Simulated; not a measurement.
# The vacancy V_Si in SiO2 (P4_2/mnm) at charge −2, part 2 of 2

One charge state (−2) of a vacancy in SiO2 (P4_2/mnm), run in a cell of 96 host atoms with 1 Si taken out.

Plane-wave PAW DFT, r2SCAN; relaxation and single points of a defect supercell at fixed charge in a uniform background.

So far: The starting structure; Relaxation, r2SCAN.

### Step 2. Relaxation, r2SCAN (continued)

Level of this step: plane-wave PAW DFT, r2SCAN; relaxation of all atoms of a defect supercell at fixed charge in a uniform background; PAW set soft_1.

Relaxation path:

```csv
step,energy less that of the first step (eV),largest force component (eV/Å)
1,0.0000,4.7463
2,-3.1711,3.5510
3,-5.3977,0.3145
4,-5.4273,0.2626
5,-5.4497,0.0387
6,-5.4466,0.0904
7,-5.4503,0.0079
```

Relaxation step 6 was tried and not accepted.

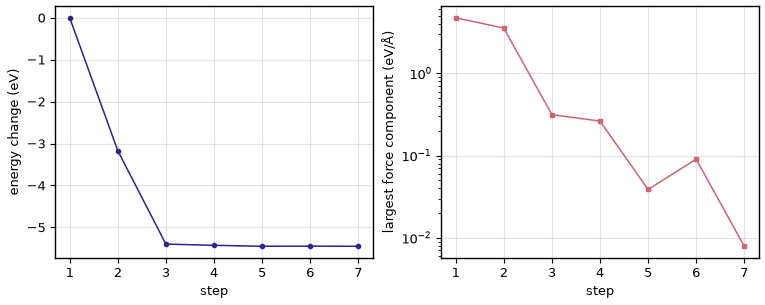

Energy and largest force along the relaxation.

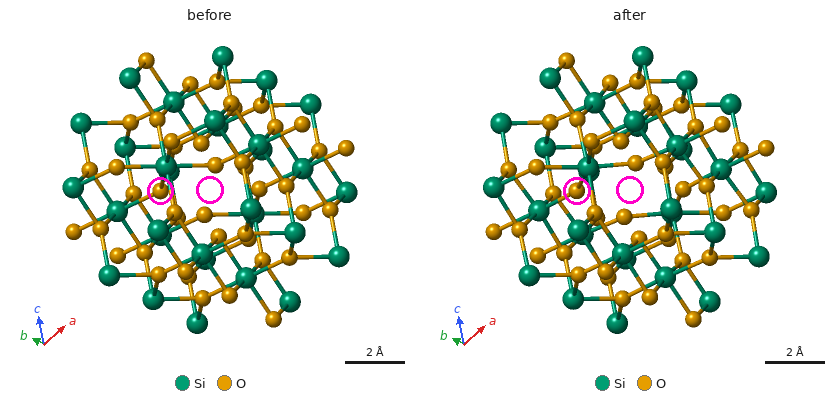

Before and after: the atoms that start within 5 Å of the centre. O22, which moves most, is ringed if it is among them. A ring with no atom in it marks the empty centre.

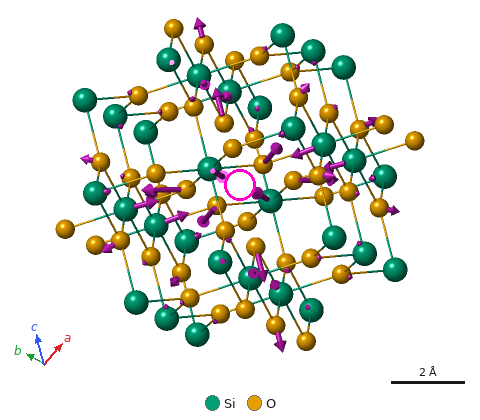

Displacements in the relaxation from the typed sites near the centre, exaggerated, the mean shift taken out; the longest in the cell stands for 0.14 Å. A ring marks the centre wherever it is empty.

The atoms that moved most (Å, from the sites as typed, ahead of the random displacement, the mean shift of all atoms taken out):

```
atom      dx      dy      dz  length
 O22   0.063  -0.055  -0.106   0.135
 O83  -0.063   0.055   0.106   0.135
 O24  -0.054   0.063  -0.107   0.135
 O81   0.054  -0.064   0.106   0.135
Si14  -0.002  -0.002   0.123   0.123
Si74   0.002   0.002  -0.122   0.122
 O79  -0.061  -0.062  -0.002   0.087
 O88   0.062   0.061   0.002   0.087
```

The largest force component ends at 0.0079 eV/Å, within the tolerance of 0.02 eV/Å. The energy fell by 5.45 eV, counted from the randomly displaced start.

The atoms nearest to the centre after the run:

| atom | distance (Å) |
| --- | --- |
| O22 | 1.889 |
| O24 | 1.893 |
| O81 | 1.897 |
| O79 | 1.898 |
| O88 | 1.899 |
| O83 | 1.901 |
| Si14 | 2.541 |
| Si74 | 2.551 |

### Step 3. Single point on the relaxed structure

Defect states can disperse in a cell of this size, so the energy is taken again at a 2×2×2 shifted mesh, on the relaxed structure. This run also reports how far each state near the gap is spread.

The sampling is now a 2×2×2 shifted mesh.

qm2.point/input.yaml reads:

```yaml
crystal:
  checkpoint: "../qm2.relax.run"
  host: checkpoint
total_charge: -2
basis:
  ecutwfc: 500
  xc_grid: 2
hamiltonian:
  xc: r2scan
  pseudopotentials: { kind: paw, paw: { folder: soft_1 } }
kpoints:
  mp_grid: { grid: [2, 2, 2], shift: [0.5, 0.5, 0.5] }
scf:
  occupations: { method: fermi_dirac, width: 0.01 }
  max_iter: 80
output:
  forces: true
  eigenvalues: true
  charged_corrections:
    epsilon: [3.41, 3.41, 3.58]
    static_epsilon: [11.6, 11.6, 9.01]
    defect_position: [0.5, 0.5, 0.5]
  eigenstates: { localisation: true }
  populations: true
  band_densities: [{ bands: [v1, v1] }, { bands: [c1, c1] }]
  write_density: true
  write_potential: true
  volumetric_format: npy
checkpoint:
  read: "../qm2.relax.run"
  write: "../qm2.point.run"
  compress: false
  write_wavefunctions: false
  write_every: 100000
```

The run is started by

```console
dft run input.yaml --threads 4 --pin off --max-ram 15073MiB --backend cpu --events-out ev --progress --plain --runs-dir out
```

Numbers of over 12 decimals in the logs are rounded to 6 here.

The program printed:

```text
[...]
crystal.checkpoint: the structure is that of <dir>, a `relax` run, at its step 7: its result, under r2scan at a charge of -2 e; 95 atoms read, 0 with a starting moment; crystal.structure_sha256 for this input is
[...]
Crystal: 95 atoms, lattice volume = 747.688 Å³
Basis set: ecut = 500 eV, 18959 PW (Γ), exchange–correlation on 150×150×180 points (8 copies of the dense FFT grid, shifted against one another)
Bands: 350, of which v1, the nominal top of the filled ones, is band 255 counted from 1 (254 counted from 0)
Symmetry: 1 space group operations
[...]
k-points: 4 of 8 (time reversal used)
[...]
Stability of the state it starts from, as read at its close in the unpolarized treatment: not read negative (Ritz values of 1 − χ₀K, real part plus size of imaginary part, from 0.98 to 1.3, by its mixing steps under no symmetry)
[...]
SCF iter  14: F=-56275.727251 eV  HF=-56275.727251 eV  |F-HF|=6.24e-8  |Δ(HF+E_count)|=   2.65e-8  Δρ=2.60e-6  dr2=8.59e-8  dr2_τ=4.81e-9  ethr=1.96e-11  ⟨swp⟩=26.8  Hψ=13632  notcnv=0
SCF 1 converged in 14 iterations: F = -56275.727251 eV  dr2 = 8.59e-8
[...]
SCF converged after 14 iterations
Free energy (F): -56275.727251 eV
[...]
Internal energy: -56275.721268 eV  (E = F + TS)
E sigma→0 (E₀):  -56275.724260 eV
Entropy (-TS):   -0.005983 eV (-0.063 meV/atom)
Fermi energy:    9.582498 eV
[...]
--- Forces (eV/Å), atoms counted from 1 ---
  atom   1  Si    -0.00179600    -0.00042295    -0.00072153
  atom   2  Si    -0.05302816    -0.04624283    -0.02037938
  [... 11 atoms left out ...]
  atom  14  Si     0.08478469     0.09230322    -0.19896168
  [... 7 atoms left out ...]
  atom  22  O     -0.12619347    -0.02569862     0.02990615
  [... 1 atom left out ...]
  atom  24  O     -0.03054104    -0.12487651     0.03199824
  [... 3 atoms left out ...]
  atom  28  Si     0.07474898    -0.27894456    -0.05352141
  [... 10 atoms left out ...]
  atom  39  Si     0.27861923    -0.07646607     0.05384458
  [... 34 atoms left out ...]
  atom  74  Si    -0.09182041    -0.08583734     0.19569092
  [... 4 atoms left out ...]
  atom  79  O      0.05369135     0.05796325    -0.00303773
  [... 1 atom left out ...]
  atom  81  O      0.03062716     0.12835722    -0.02799196
  [... 1 atom left out ...]
  atom  83  O      0.12352026     0.02059319    -0.02976144
  [... 4 atoms left out ...]
  atom  88  O     -0.05636174    -0.05648693     0.00404166
  [... 7 atoms left out ...]
  max |Σ_I F_I| component: 1.51e-3 eV/Å
[...]
F Makov-Payne    = n/a  (the rows are of the electrons' constant alone; dft place-levels tells what screens the charge)
[...]
--- Band table (eV) ---
[...]
[... further k-points left out ...]
--- Löwdin populations: 95 sites ---
  site symbol       q [e]
     0     Si      2.3634
     1     Si      2.3593
  [... 11 atoms left out ...]
    13     Si      2.3442
  [... 7 atoms left out ...]
    21      O      6.7118
  [... 1 atom left out ...]
    23      O      6.7117
  [... 3 atoms left out ...]
    27     Si      2.3465
  [... 10 atoms left out ...]
    38     Si      2.3464
  [... 34 atoms left out ...]
    73     Si      2.3442
  [... 4 atoms left out ...]
    78      O      6.7126
  [... 1 atom left out ...]
    80      O      6.7117
  [... 1 atom left out ...]
    82      O      6.7117
  [... 4 atoms left out ...]
    87      O      6.7126
  [... 7 atoms left out ...]
  spilling = 0.012086 (of n_electrons = 510.000000)
--- Band densities, each state counted as filled ---
  window                                       electrons  max residual (eV)  cut levels
  bands: [v1, v1]                               2.000000             1.9e-9           0
  bands: [c1, c1]                               2.000000             9.4e-5           0
```

Run time: 2.7 min. Hardware: 4 threads of Arm Neoverse V2, shared host; peak memory 6 GiB; 10 min of CPU time.

In the SCF lines HF is the Harris–Foulkes energy and dr2 the Hartree energy of the density residual, in eV; the loop may stop once dr2 is under the threshold and the program's other checks hold. Hψ counts applications of the Hamiltonian.

Under r2SCAN at a 2×2×2 shifted mesh the largest force component on this structure is 0.28 eV/Å, so it isn't at rest in these settings.

States next to the filling edge at the first k-point, on the run's own zero (eigenstates.tsv). The participation number counts the atoms that a state is spread over, of 95; bands count from 0.

```csv
spin,band,energy (eV),occupation,participation,largest share on,share
both,249,9.078,2.00,24.9,O79,0.10
both,250,9.178,2.00,12.4,O79,0.16
both,251,9.314,2.00,17.7,O83,0.11
both,252,9.416,2.00,13.9,O22,0.12
both,253,9.470,2.00,11.7,O24,0.13
both,254,9.572,1.47,14.7,O24,0.12
both,255,9.823,0.00,30.6,O24,0.07
both,256,16.623,0.00,85.1,Si27,0.02
both,257,17.802,0.00,66.0,Si38,0.03
both,258,18.053,0.00,62.9,Si64,0.04
both,259,18.137,0.00,65.5,Si13,0.05
```

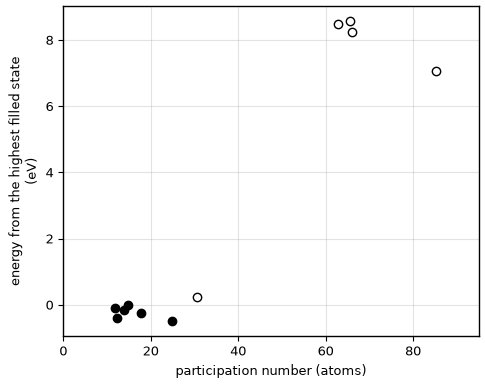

States next to the filling edge at the first k-point: energy against spread. Filled marks are occupied, open marks empty.

Löwdin populations of the atoms near the centre, and their excess over far atoms of the same element, which can also hold differences between inequivalent host sites (the log counts sites from 0):

```
atom  distance from the centre (Å)  electrons  excess
 O22                          1.89      6.712  -0.028
 O24                          1.89      6.712  -0.028
 O81                          1.90      6.712  -0.028
 O79                          1.90      6.713  -0.027
 O88                          1.90      6.713  -0.027
 O83                          1.90      6.712  -0.028
Si14                          2.54      2.344  -0.010
Si74                          2.55      2.344  -0.010
```

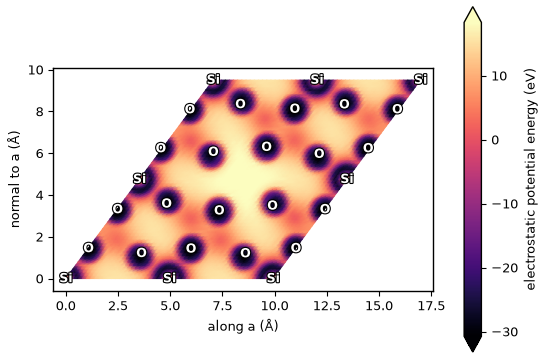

Electrostatic potential energy in the ac plane at fractional y = 0.500, through the centre, with atoms of O and Si within 0.45 Å of it. With pseudopotentials it is smooth inside the atoms' cores, unlike the true potential.

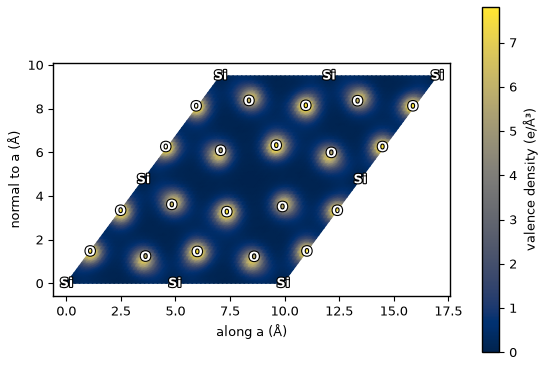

Valence density in the ac plane at fractional y = 0.500, through the centre, with atoms of O and Si within 0.45 Å of it. It is the smooth field of the valence electrons, not physical close to the nuclei.

### Step 4. Outcome

| Item | Value |
| --- | --- |
| charge | −2 |
| total moment | none, the run has no spin polarisation |
| energy over the lowest state of this charge, uncorrected | 0.05 eV |
| energy gained in the first finished relaxation of this state as set up | 5.45 eV, from the randomly displaced start |
| largest displacement from the ideal sites | 0.14 Å |
| atoms nearest to the centre | O 1.89, O 1.89, O 1.90, O 1.90, O 1.90, O 1.90 Å |
| states at the filling edge | filled in part |

**Reading.** At charge −2 the cell relaxes by 5.45 eV from its start (a figure that depends in part on that start) in its first finished relaxation; after the last one (r2SCAN) atoms stand up to 0.14 Å from the ideal sites. Another run of this charge, with another spin or start, lies 0.05 eV lower under r2SCAN at a 2×2×2 shifted mesh, a margin that sampling or further relaxation can turn. The energy fell by 5.450 eV from the randomly displaced start; against the sites as typed, O22 ends farthest off, by 0.14 Å, once the mean shift is taken out. Under r2SCAN at a 2×2×2 shifted mesh, some levels at the filling edge are filled in part, under a smearing of 0.01 eV. Keep in mind: r2SCAN makes the gap too small and tends to spread out bound carriers; force components of up to 0.28 eV/Å remain in a run at the final settings.

[Logs are printed without paths, hosts, clocks, repeated set-up lines and the standing remarks that a program may print on its own settings, such as how far it seeks lower states.]

[Hosts, paths, dates, database ids (printed as entryN), source tags and the programs' standing remarks are cut or masked in the printed files.]

[A defect's name tells the site on which it was built; relaxed atoms can leave that site.]

[For some hosts the program warned that the k-mesh of the response run may be too coarse for force constants and the static dielectric constant; such warnings are not shown here.]
